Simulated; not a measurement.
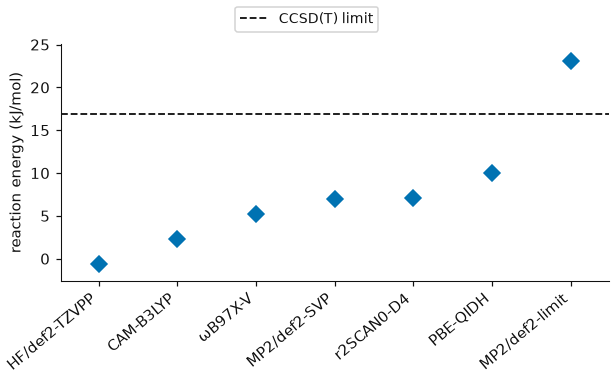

Electronic reaction energy of C₂H₄ClI (CC(Cl)I) + HCl (Cl) → C₂H₄Cl₂ (CC(Cl)Cl) + HI (I) (SMILES in brackets) at several levels (functionals in def2-TZVPP unless a basis is named), isolated molecules at PBE0-D4 triple-zeta geometries, minima by their frequencies, no zero-point or thermal terms. The line is frozen-core CCSD(T) at the basis limit (MP2 extrapolated from triple and quadruple zeta, plus CCSD(T) less MP2 in a smaller set). PBE-QIDH holds a correlation term that converges slowly with the basis, so part of the distance to the limit is basis error. No dispersion term is added to CAM-B3LYP and PBE-QIDH. The distance of MP2/def2-SVP to the limit includes basis error. Core potentials past Kr. The limit lies 4.3 kJ/mol from CCSD(T)/def2-TZVPP, so the line itself is uncertain by a part of that.

What range do the values span, the line included?

Answer. From −0.7 kJ/mol (HF/def2-TZVPP) to 23.1 kJ/mol (MP2/def2-limit).

Which level comes closest to the line (CCSD(T) limit), and which misses most?

Answer. Closest MP2/def2-limit (23.1 kJ/mol), against 16.9 kJ/mol; farthest HF/def2-TZVPP (−0.7 kJ/mol).

Caveats: outer-core shells are correlated without core-valence functions, which makes the correlated values less sure; spin-orbit coupling is left out, and with I it can shift these values.
